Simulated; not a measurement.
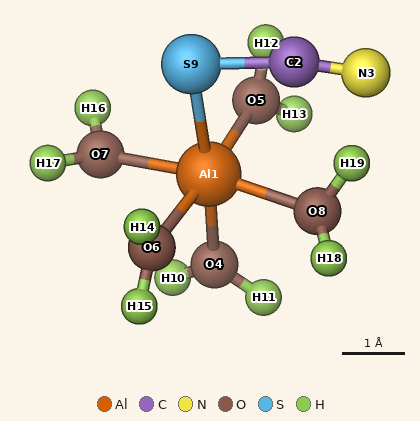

Figure 1. The input geometry of run 1 (ball-and-stick view, seen at a tilt; atoms are numbered from 1 in the order of the input). Sticks mark near contacts.

**CH10AlNO5S: one change and its effect**

System: CH10AlNO5S, charge +2.
Method of run 1: RKS PBE0-D4/def2-TZVP.

The geometry comes from this level: PBE-D4/def2-SVP. Text and figures count atoms from 1; the logs count them from 0 in places.

## The input, run 1
```yaml
crystal:
  periodic: [false, false, false]
  atoms:
    - {symbol: Al, position_ang: [-0.111370, 0.165313, 0.015572]}
    - {symbol: C, position_ang: [1.027543, -0.881220, 2.393011]}
    - {symbol: N, position_ang: [1.558232, -1.921287, 2.206724]}
    - {symbol: O, position_ang: [-0.394845, -0.028230, -1.921391]}
    - {symbol: O, position_ang: [1.798994, 0.492279, -0.326460]}
    - {symbol: O, position_ang: [-2.052658, 0.006391, 0.291528]}
    - {symbol: O, position_ang: [-0.411846, 2.093866, -0.386531]}
    - {symbol: O, position_ang: [0.188516, -1.748735, -0.049462]}
    - {symbol: S, position_ang: [0.187936, 0.579298, 2.303794]}
    - {symbol: H, position_ang: [-0.566780, 0.705228, -2.550393]}
    - {symbol: H, position_ang: [-0.229683, -0.847597, -2.436296]}
    - {symbol: H, position_ang: [2.393327, 0.648312, 0.443631]}
    - {symbol: H, position_ang: [2.354815, 0.150090, -1.061241]}
    - {symbol: H, position_ang: [-2.375234, -0.058363, 1.220222]}
    - {symbol: H, position_ang: [-2.796902, -0.199106, -0.315772]}
    - {symbol: H, position_ang: [0.338785, 2.728560, -0.387047]}
    - {symbol: H, position_ang: [-1.202461, 2.590917, -0.081407]}
    - {symbol: H, position_ang: [-0.522141, -2.424612, -0.081759]}
    - {symbol: H, position_ang: [0.815782, -2.051103, 0.723257]}
basis:
  gaussian: {orbitals: def2-TZVP, initial_orbitals: start.molden}
total_charge: 2
hamiltonian: {xc: pbe0, dispersion: d4}
scf: {omitted_lower_state_checks: [starts]}
output: {orbitals: {seedname: orbitals}}
```

Launched with:
```bash
dft run in.yaml --threads 4 --pin off --events-out ev --progress --plain --max-ram 8704MiB
```

Hardware: 4 threads of Arm Neoverse V2, 23 GiB of memory available, shared host.

## Output (run 1)
```
Functional definition: PBE0
  parameter a = 0.25
  parameter kappa = 0.804
  parameter beta = 0.06672455060314922
  exchange = (1 - a)*pbe_x(kappa = kappa, mu = beta*pi^2/3) + a*exact_x
  correlation = pbe_c(beta = beta)
these checks for a lower state are left out or cut short: starts
2080 factors; their error is unknown
mean field evaluation 1: about -30173.5516 eV, gradient 3.3e2 eV
mean field evaluation 2: about -30238.3933 eV, gradient 9.2e1 eV
mean field evaluation 4: about -30325.3550 eV, gradient 3.3e1 eV
mean field evaluation 8: about -30331.2076 eV, gradient 5.5e-1 eV
mean field -30331.20794753 eV, -1114.6513328407 hartree, gradient 2.7e-5 eV, S^2 0.000000; 0 other end points of the search recorded, 0 dependent functions left out
reference -30331.20798143 eV, -1114.6513340862 hartree; 45, 45 occupied and 306, 306 virtual orbitals, 2080 factors
Total energy: -30331.62607939 eV, -1114.6666989028 hartree
Checks for a lower state left out: starts
```

For run 2 the input was changed thus:
```diff
-  gaussian: {orbitals: def2-TZVP, initial_orbitals: start.molden}
+  gaussian: {orbitals: def2-SVP, initial_orbitals: start.molden}
```

What does this change do to the results?

The total energy of run 2 is 489.1 kcal/mol higher, which measures the change of settings and not a stability. The LUMO goes from −8.93 to −8.63 eV. The basis functions go from 351 to 184. On the same kind of shared host run 2 took about 0.34 times as long.

## Output (run 2)
```
Functional definition: PBE0
  parameter a = 0.25
  parameter kappa = 0.804
  parameter beta = 0.06672455060314922
  exchange = (1 - a)*pbe_x(kappa = kappa, mu = beta*pi^2/3) + a*exact_x
  correlation = pbe_c(beta = beta)
these checks for a lower state are left out or cut short: starts
2059 factors; their error is unknown
mean field evaluation 1: about -30309.5121 eV, gradient 1.2e1 eV
mean field evaluation 2: about -30309.8338 eV, gradient 2.2e-1 eV
mean field evaluation 4: about -30309.9995 eV, gradient 2.6e-4 eV
mean field -30309.99947076 eV, -1113.8719356950 hartree, gradient 1.5e-5 eV, S^2 0.000000; 0 other end points of the search recorded, 0 dependent functions left out
reference -30309.99950275 eV, -1113.8719368706 hartree; 45, 45 occupied and 139, 139 virtual orbitals, 2059 factors
Total energy: -30310.41760071 eV, -1113.8873016873 hartree
Checks for a lower state left out: starts
```

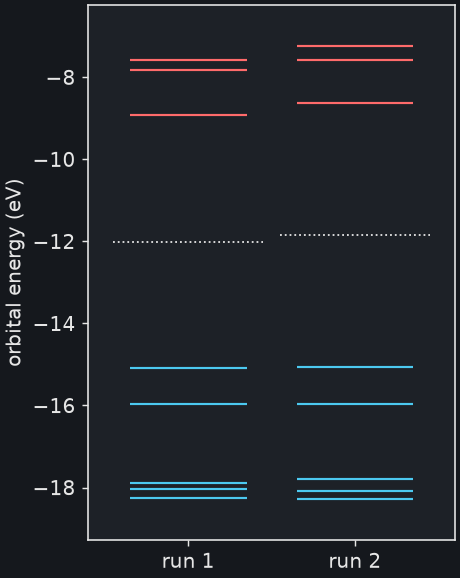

Figure 2. The five highest filled and three lowest empty orbital energies of the two runs; the dotted lines part filled from empty levels. The HOMO–LUMO gap is 6.16 eV in run 1 and 6.43 eV in run 2.

## The two runs side by side

| quantity | run 1 | run 2 |
| --- | --- | --- |
| outcome | converged | converged |
| total energy (hartree) | −1114.666699 | −1113.887302 |
| HOMO (eV) | −15.09 | −15.06 |
| LUMO (eV) | −8.93 | −8.63 |
| basis functions | 351 | 184 |
| wall time (shared host) | 11 s | 3.7 s |
